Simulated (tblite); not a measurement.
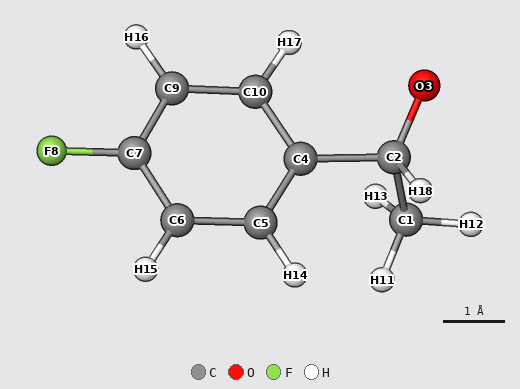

**Figure 1.** The structure (ball-and-stick view, seen at a tilt; atoms are numbered from 1 in the order of the input).

**Frequency calculation of C₈H₈FO (charge −1)**

C₈H₈FO, charge −1, computed with GFN2-xTB harmonic vibrations, gas phase (tblite 0.8.0).

### Input file
```
{"job": {"kind": "ir", "xc": "GFN2-xTB", "basis": "xTB"}, "charge": -1, "multiplicity": 1}
C     -2.493026    -0.550546     0.401661
C     -1.807688     0.683517    -0.323097
O     -2.148006     1.846409     0.143378
C     -0.289781     0.364126    -0.241001
C      0.335679    -0.599341    -1.023420
C      1.696689    -0.830741    -0.919041
C      2.424727    -0.091184    -0.006414
F      3.776251    -0.324861     0.104976
C      1.838977     0.875613     0.787882
C      0.482160     1.100324     0.650675
H     -2.211940    -1.499029    -0.058506
H     -3.572782    -0.426433     0.347398
H     -2.196492    -0.554860     1.448986
H     -0.246394    -1.174338    -1.733300
H      2.196968    -1.569767    -1.530402
H      2.443716     1.433910     1.489272
H     -0.036396     1.863144     1.214725
H     -2.061310     0.527338    -1.434420
```

The first line tells a small driver script what to run in tblite; the rest is the geometry in Å.

Run as:
```bash
OMP_NUM_THREADS=1 python <driver script> task.json out
```

### Log
```
mode    cm-1     km/mol
  1      48.0      7.29
  2      76.4      6.25
  3     159.8     11.61
  4     193.4      4.27
  5     220.1      3.31
  6     305.9      4.97
  7     352.4      1.72
  8     365.6      5.59
  9     402.4      0.42
 10     440.9      6.64
 11     507.0      0.24
 12     560.6     22.55
 13     602.0      1.16
 14     658.8      5.26
 15     682.1      6.97
 16     785.2     50.61
 17     807.3     55.81
 18     829.3     36.81
 19     857.7      0.11
 20     900.2      0.05
 21     917.9      0.92
 22     975.1     46.48
 23     999.1     37.40
 24    1009.4      8.37
 25    1092.5      5.21
 26    1123.7     12.98
 27    1156.1     26.92
 28    1190.2    120.46
 29    1232.5     57.18
 30    1240.3    148.62
 31    1259.3     95.99
 32    1327.4     15.30
 33    1336.9      4.00
 34    1353.5     36.60
 35    1408.0      1.80
 36    1460.4     78.18
 37    1492.7      1.29
 38    1511.1      1.07
 39    1566.2      5.56
 40    1578.1     20.74
 41    2204.3    589.11
 42    2957.1     84.55
 43    3005.1     76.34
 44    3013.0     76.46
 45    3036.6     46.60
 46    3057.4    120.27
 47    3060.5     38.48
 48    3072.4     19.29
ZPE 349.260  H(298)-E 376.374  G(298)-E 259.718 kJ/mol  S 391.27 J/(mol K)
```

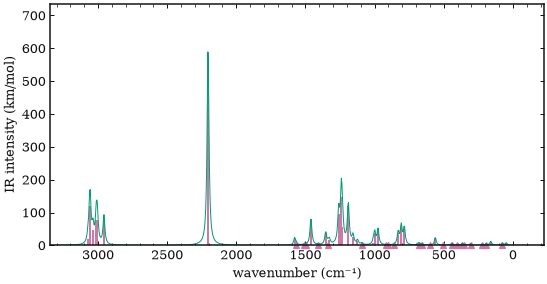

**Figure 2.** Harmonic infrared spectrum, unscaled: sticks (degenerate modes added up, dark ones marked on the axis) with a Lorentzian envelope of 16 cm⁻¹ full width, scaled to the tallest stick. 48 modes from 48 to 3072 cm⁻¹, none imaginary. The strongest line is at 2204 cm⁻¹ (589 km/mol).

### Results in brief

| quantity | value |
| --- | --- |
| outcome | converged |
| total energy | −820.9876 eV |
| zero-point energy | 83.4750 kcal/mol |
| hardware | 1 CPU thread, shared host |
| wall time | 0.55 s |
| peak memory | 0.47 GiB |

Hardware used: one thread of Arm Neoverse V2. The machine was shared with other jobs.
